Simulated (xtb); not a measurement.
**C2H11BOSi2 (SMILES BCC[SiH2]O[SiH3]) at GFN2-xTB**

What is the vertical singlet–triplet gap of C2H11BOSi2 at GFN2-xTB? 

The results are computed with xtb 6.7.1.

17 further runs of the same task are left out: 17 set aside as unsound or not needed.

## (1) The system as given

C2H11BOSi2: 17 atoms, total charge 0, spin state singlet. SMILES: `BCC[SiH2]O[SiH3]`. Geometry: relaxed at GFN2-xTB. This is one conformer, not always the lowest.

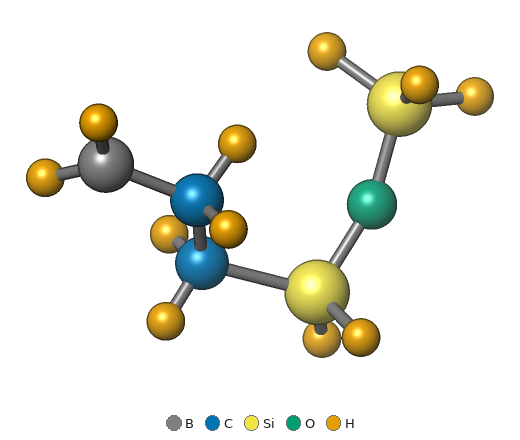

Viewed from a chosen angle; boron grey, carbon blue, silicon yellow, oxygen teal, hydrogen amber.

## (2) Energy and gradient at GFN2-xTB

xtb.inp

```
$chrg 0
$spin 0
$end
```

coord

```
$coord angs
     1.6639600    -1.9383000     1.1655300  B
     1.1219900    -0.6163600     0.5251700  C
     0.7458000    -0.6565000    -0.9628700  C
    -0.0644600     0.9539400    -1.5672200  Si
    -1.3239800     1.3145700    -0.6067100  O
    -2.2702100     1.3395300     0.7044500  Si
     2.0743700    -1.9129900     2.2613200  H
     1.6518100    -2.9507000     0.5797000  H
     0.2302000    -0.3342400     1.1012000  H
     1.8202900     0.2092500     0.6969500  H
     1.6409900    -0.8672600    -1.5499500  H
     0.0680600    -1.4961000    -1.1313800  H
     0.8562600     2.0883100    -1.4588300  H
    -0.6444800     0.8194000    -2.9022700  H
    -3.4401100     2.1142700     0.3026000  H
    -2.6112300    -0.0416200     1.0536300  H
    -1.5192700     1.9748100     1.7886900  H
$end
```

Launch:

```console
$ xtb --grad -I xtb.inp --gfn2 -- coord | tee xtb.out
```

Output, cut to the lines that bear on the results:

```text
* xtb version 6.7.1
[...]
          :  # basis functions                  47          :
[...]
          :  # electrons                        36          :
[...]
          :  Hamiltonian                  GFN2-xTB          :
[...]
          :  net charge                          0          :
          :  unpaired electrons                  0          :
[...]
   *** convergence criteria satisfied after 13 iterations ***
[...]
         ::                     SUMMARY                     ::
         :::::::::::::::::::::::::::::::::::::::::::::::::::::
         :: total energy             -18.742084882256 Eh    ::
         :: gradient norm              0.000288799466 Eh/a0 ::
         :: HOMO-LUMO gap              3.515873657523 eV    ::
         ::.................................................::
         :: SCC energy               -18.942952259362 Eh    ::
         :: -> isotropic ES            0.067275405240 Eh    ::
         :: -> anisotropic ES          0.006559312599 Eh    ::
         :: -> anisotropic XC          0.003473614246 Eh    ::
         :: -> dispersion             -0.011822718741 Eh    ::
         :: repulsion energy           0.200867377106 Eh    ::
         :: add. restraining           0.000000000000 Eh    ::
         :: total charge               0.000000000000 e     ::
         :::::::::::::::::::::::::::::::::::::::::::::::::::::
[...]
        18        2.0000           -0.3788638             -10.3094 (HOMO)
        19                         -0.2496578              -6.7935 (LUMO)
[...]
     #   Z          covCN         q      C6AA      α(0)
     1   5 B        2.779     0.244    17.678     7.030
     2   6 C        3.736    -0.138    23.256     6.882
     3   6 C        3.698    -0.159    23.763     6.972
     4  14 Si       3.549     0.529    98.347    19.103
     5   8 O        1.540    -0.449    21.912     6.315
     6  14 Si       3.580     0.515    98.046    19.037
     7   1 H        0.939    -0.096     5.403     3.634
     8   1 H        0.939    -0.090     5.220     3.572
     9   1 H        0.923     0.048     2.347     2.396
    10   1 H        0.924     0.038     2.476     2.461
    11   1 H        0.924     0.013     2.840     2.635
    12   1 H        0.924     0.024     2.670     2.555
    13   1 H        0.918    -0.089     5.185     3.561
    14   1 H        0.919    -0.091     5.259     3.586
[...]
     #   Z sym  total        # sym  WBO       # sym  WBO       # sym  WBO
 ---------------------------------------------------------------------------
     1   5 B    3.137 --     2 C    1.071     8 H    0.981     7 H    0.979
     2   6 C    3.975 --     1 B    1.071     3 C    1.015    10 H    0.951
                             9 H    0.927
     3   6 C    3.982 --     2 C    1.015    11 H    0.988    12 H    0.980
                             4 Si   0.885
     4  14 Si   3.803 --     5 O    1.080     3 C    0.885    13 H    0.883
                            14 H    0.881
     5   8 O    2.347 --     6 Si   1.100     4 Si   1.080
     6  14 Si   3.842 --     5 O    1.100    15 H    0.893    17 H    0.892
                            16 H    0.891
     7   1 H    0.991 --     1 B    0.979
     8   1 H    0.992 --     1 B    0.981
     9   1 H    0.998 --     2 C    0.927
[...]
molecular dipole:
                 x           y           z       tot (Debye)
 q only:        0.019       0.116       0.015
   full:        0.055       0.030       0.048       0.200
molecular quadrupole (traceless):
[...]
          | TOTAL ENERGY              -18.742084882256 Eh   |
          | GRADIENT NORM               0.000288799466 Eh/α |
          | HOMO-LUMO GAP               3.515873657523 eV   |
           -------------------------------------------------
[...]
```

Standard error:

```text
normal termination of xtb
```

It took 0.046 s on 1 thread of Intel Xeon 6975P-C (Granite Rapids), shared host.

## (3) The triplet at the same level

geom.xyz

```xyz
17

B      1.66396000    -1.93830000     1.16553000
C      1.12199000    -0.61636000     0.52517000
C      0.74580000    -0.65650000    -0.96287000
Si    -0.06446000     0.95394000    -1.56722000
O     -1.32398000     1.31457000    -0.60671000
Si    -2.27021000     1.33953000     0.70445000
H      2.07437000    -1.91299000     2.26132000
H      1.65181000    -2.95070000     0.57970000
H      0.23020000    -0.33424000     1.10120000
H      1.82029000     0.20925000     0.69695000
H      1.64099000    -0.86726000    -1.54995000
H      0.06806000    -1.49610000    -1.13138000
H      0.85626000     2.08831000    -1.45883000
H     -0.64448000     0.81940000    -2.90227000
H     -3.44011000     2.11427000     0.30260000
H     -2.61123000    -0.04162000     1.05363000
H     -1.51927000     1.97481000     1.78869000
```

Launch:

```console
$ xtb geom.xyz --chrg 0 -u 2 --grad --gfn2 > geom.out
```

Output, cut to the lines that bear on the results:

```text
* xtb version 6.7.1
[...]
          :  # basis functions                  47          :
[...]
          :  # electrons                        36          :
[...]
          :  Hamiltonian                  GFN2-xTB          :
[...]
          :  net charge                          0          :
          :  unpaired electrons                  2          :
[...]
   *** convergence criteria satisfied after 27 iterations ***
[...]
         ::                     SUMMARY                     ::
         :::::::::::::::::::::::::::::::::::::::::::::::::::::
         :: total energy             -18.575103364415 Eh    ::
         :: gradient norm              0.087682385082 Eh/a0 ::
         :: HOMO-LUMO gap              0.066472820297 eV    ::
         ::.................................................::
         :: SCC energy               -18.775970741521 Eh    ::
         :: -> isotropic ES            0.070068656439 Eh    ::
         :: -> anisotropic ES          0.005231190831 Eh    ::
         :: -> anisotropic XC          0.005177121197 Eh    ::
         :: -> dispersion             -0.011638467944 Eh    ::
         :: repulsion energy           0.200867377106 Eh    ::
         :: add. restraining           0.000000000000 Eh    ::
         :: total charge              -0.000000000000 e     ::
         :::::::::::::::::::::::::::::::::::::::::::::::::::::
[...]
        19        0.7834           -0.2005042              -5.4560 (HOMO)
        20        0.2166           -0.1980614              -5.3895 (LUMO)
[...]
molecular dipole:
                 x           y           z       tot (Debye)
 q only:       -0.013       0.467      -0.517
   full:        0.052       0.375      -0.570       1.739
molecular quadrupole (traceless):
[...]
          | TOTAL ENERGY              -18.575103364415 Eh   |
          | GRADIENT NORM               0.087682385082 Eh/α |
          | HOMO-LUMO GAP               0.066472820297 eV   |
           -------------------------------------------------
[...]
```

Standard error:

```text
normal termination of xtb
```

Wall time 0.053 s (1 thread of Intel Xeon 6975P-C (Granite Rapids), shared host).

## (4) What came out

At GFN2-xTB:

| quantity | value |
| --- | --- |
| singlet: total energy | -18.74208 Eh |
| singlet: dipole moment | 0.20 D |
| singlet: HOMO energy | -10.31 eV |
| singlet: LUMO energy | -6.79 eV |
| singlet: HOMO–LUMO gap | 3.52 eV |
| singlet: dispersion energy | -31.04 kJ/mol |
| singlet: largest force on an atom | 0.007 eV/Å |
| singlet: mean polarisability (D4 model) | 100.8 bohr³ |
| triplet: total energy | -18.57510 Eh |
| triplet: dipole moment | 1.74 D |
| triplet: HOMO energy (partly filled) | -5.46 eV |
| triplet: LUMO energy | -5.39 eV |
| triplet: dispersion energy | -30.56 kJ/mol |
| triplet: largest force on an atom | 2.732 eV/Å |
| triplet: mean polarisability (D4 model) | 100.4 bohr³ |
| vertical energy of the triplet above the singlet | 4.544 eV |

The method runs without spin polarisation, so open shells lack the exchange term that lowers high spin: such gaps come out too high and can have the wrong sign. At this shape the triplet lies 4.54 eV (105 kcal/mol) above the singlet. Mulliken charges (singlet) run from -0.45 on O5 to +0.53 on Si4. Mulliken charges (triplet) run from -0.44 on O5 to +0.52 on Si4.
